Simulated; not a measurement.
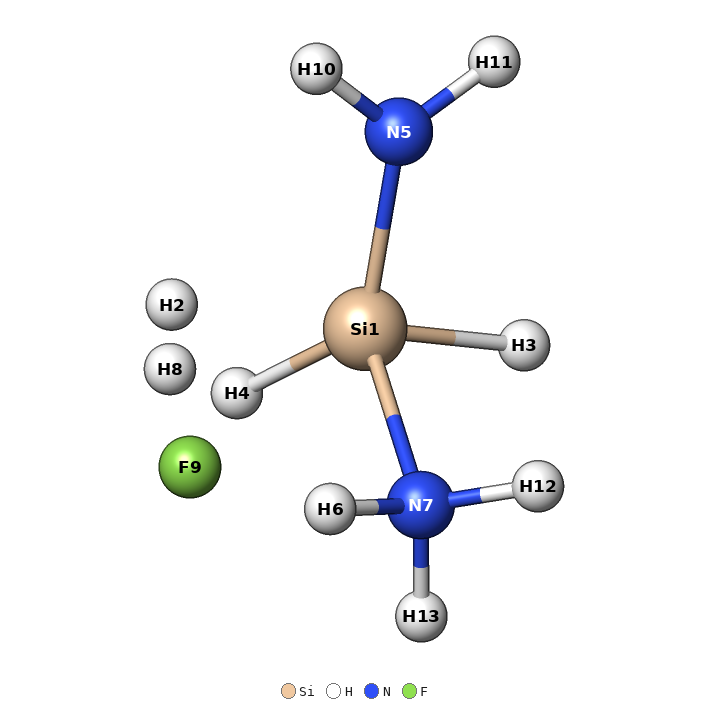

Sticks follow a distance rule. Harmonic vibrations computed with RKS PBE0-D4/def2-TZVP at a stationary point of the same level.

Question: How many imaginary frequencies does it have?

Answer: A first-order saddle point: one imaginary frequency, 690i cm⁻¹.

Question: How many vibrational modes are there, and where do they lie?

Answer: 33 modes: 690i, 20, 174, 282, 322, 362, 433, 548, 578, 650, 665, 774, 846, 857, 916, 969, 992, 1055, 1077, 1213, 1384, 1535, 1564, 1640, 1657, 2065, 2103, 2218, 2512, 3513, 3590, 3609, 3724 cm⁻¹.

Timing: the PBE0-D4/def2-TZVP vibrational analysis behind this (13 atoms in its input) took 74 s of wall time on 8 threads of Arm Neoverse V1. The host was shared, so the time is rough. The program was a development build.
